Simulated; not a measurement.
# Calculations on GeSiH5OCl3

## 1. Relaxation

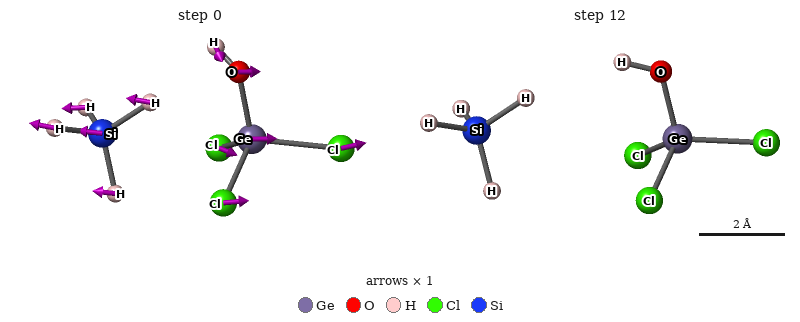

The structure of GeSiH5OCl3 before (left) and after (right) a relaxation, at one scale. The purple arrows give the displacements, at their true length.

A ball-and-stick model, seen at a tilt.

The run was meant to prepare an end point of a later path (reaction) calculation, from a guessed geometry; whether the relaxed structure still is that end point isn't judged here.

Level of theory: RHF/def2-SVP.

Input file:
```yaml
crystal:
  periodic: [false, false, false]
  atoms:
    - { symbol: Ge, position_ang: [-0.154415, 0.346555, -0.017427] }
    - { symbol: O, position_ang: [-0.498297, 0.488701, 1.691107] }
    - { symbol: H, position_ang: [-0.878319, -0.258419, 2.129527] }
    - { symbol: Cl, position_ang: [1.907239, 0.683408, -0.403374] }
    - { symbol: Cl, position_ang: [-1.217804, 1.906597, -1.005016] }
    - { symbol: Cl, position_ang: [-0.877882, -1.491944, -0.822312] }
    - { symbol: Si, position_ang: [1.53809, -2.480728, 1.286154] }
    - { symbol: H, position_ang: [0.56848, -3.597624, 1.332065] }
    - { symbol: H, position_ang: [2.077622, -2.338089, -0.075217] }
    - { symbol: H, position_ang: [2.650655, -2.765007, 2.221952] }
    - { symbol: H, position_ang: [0.87933, -1.255848, 1.74404] }
basis:
  gaussian: { orbitals: def2-SVP }
hamiltonian:
  xc: hf
relax:
  f_tol: 0.03
  max_steps: 50
```

Run as
```bash
dft run input.yaml --threads 4 --pin off --max-ram 5120MiB --backend cpu --events-out ev --progress --plain --runs-dir out
```

Q: Describe what moved and what it gained.

A: After 10 accepted moves (12 points after the start) the energy has fallen by 11.8 kcal/mol. The largest force component goes from 0.81 to 0.013 eV/Å. The line search rejected the trial steps at points 5, 8 of the run, counted from 0. The forces were under the threshold at step 7 (counted from 0), but the run went on from there. H10 moves most after the best rigid fit: 0.63 Å. Largest moves by element: H 0.63 Å, Cl 0.62 Å, Si 0.62 Å, Ge 0.61 Å, O 0.55 Å. Near-neighbour distances that change, for instance: Ge1–Si7 3.544 → 4.762 Å, Ge1–O2 1.749 → 1.726 Å, Si7–H11 1.464 → 1.485 Å, Ge1–Cl5 2.131 → 2.117 Å. Bond angles that change, for instance: Cl4–Ge1–Cl6 113.4° → 108.1°, Cl4–Ge1–Cl5 106.5° → 110.1°, H9–Si7–H11 111.9° → 109.2°. Among other motions, groups turn about Ge1–O2 by about 55°.

Limits of the set-up: Hartree-Fock leaves out electron correlation.

## 2. Relaxation

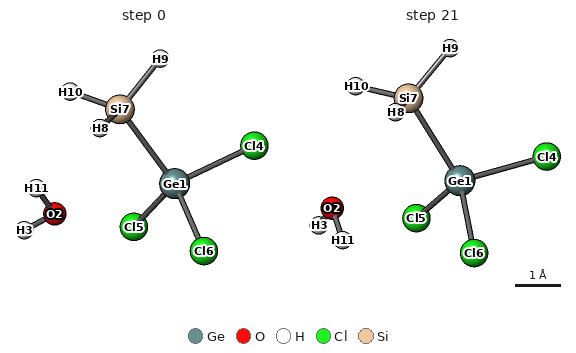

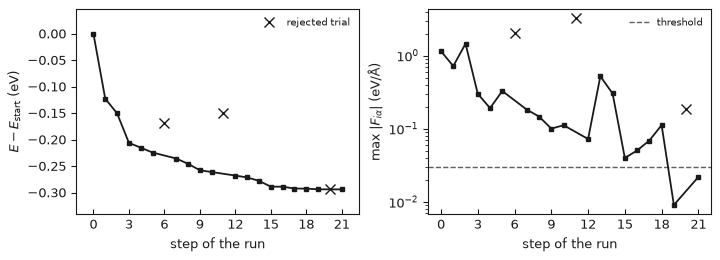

First and last geometry of a relaxation of GeSiH5OCl3, with the history of the run. A ball-and-stick model, seen at a tilt.

The run was meant to prepare an end point of a later path (reaction) calculation, from a guessed geometry; whether the relaxed structure still is that end point isn't judged here.

These are results of RHF/def2-SVP, not measurements. Set-up: no spin polarisation; force threshold 0.03 eV/Å; at most 50 steps.

Question: What do the curves and the structures tell?

Answer: It converged. Over 18 accepted moves (21 points after the start) the energy falls by 0.294 eV. The largest force component goes from 1.1 to 0.022 eV/Å. The line search rejected the trial steps at points 6, 11, 20 of the run, counted from 0. The forces were under the threshold at step 19 (counted from 0), but the run went on from there. The atom that moves furthest after the best rigid fit is H11 (1.25 Å). Largest moves by element: H 1.25 Å, Cl 0.41 Å, O 0.29 Å, Si 0.25 Å, Ge 0.10 Å. Near-neighbour distances that change, for instance: Ge1–Si7 2.337 → 2.409 Å, O2–H11 0.967 → 0.947 Å, Ge1–Cl5 2.155 → 2.167 Å, Ge1–Cl4 2.166 → 2.161 Å. Bond angles that change, for instance: Cl4–Ge1–Si7 109.0° → 112.0°, Ge1–Si7–H8 111.1° → 108.6°, Cl5–Ge1–Si7 116.5° → 114.1°.

Limits of the set-up: Hartree-Fock leaves out electron correlation.

## 3. Path

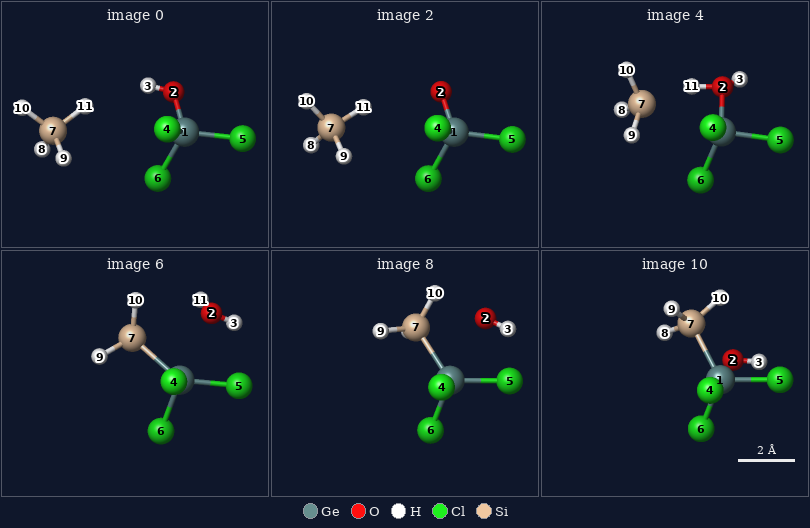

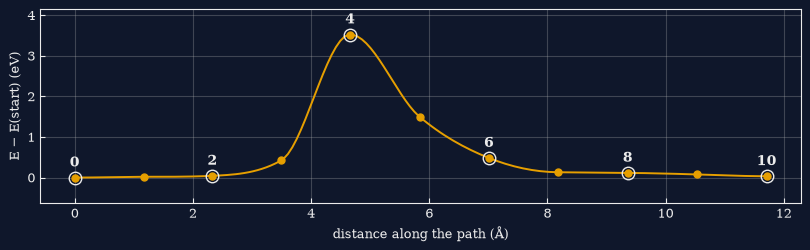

NEB run on GeSiH₅OCl₃, made up at the start of GeHOCl$_{3}$ and SiH₄. Images are numbered from 0 (start) to 10 (end). The picture is a ball-and-stick view, seen at a tilt.

Computed with RHF/def2-SVP. Set-up: 9 movable images; climbing image; force threshold 0.03 eV/Å; iteration limit 60; starting path through a guess of the saddle point.

### Read off the barrier and say what moves.

Forward barrier 3.53 eV, backward barrier 3.49 eV, with image 4 at the top; the reaction energy is +0.03 eV. Breaking: Ge1–O2 (1.73 → 1.87 at the top → 3.14 Å), Si7–H11 (1.49 → 2.00 at the top → 3.61 Å). Forming: Ge1–Si7 (4.76 → 3.06 at the top → 2.41 Å), O2–H11 (3.27 → 1.11 at the top → 0.95 Å). The band converged in 39 iterations. The largest component of the band force went from 50 to 0.014 eV/Å. The climbing image converged on the top of the path. Its vibrational analysis gives one imaginary mode (1537i cm⁻¹), as a transition state must have.

Limits of the set-up: the start holds two separate molecules, 2.5 Å apart at their closest, whose relative position is a soft coordinate and is computed without a dispersion correction; Hartree-Fock leaves out electron correlation.

Timing: 4 timed runs behind this took 31 s to 13 min of wall time each, on 4 threads of Arm Neoverse V2. The hosts were shared with other jobs. The program was a development build.
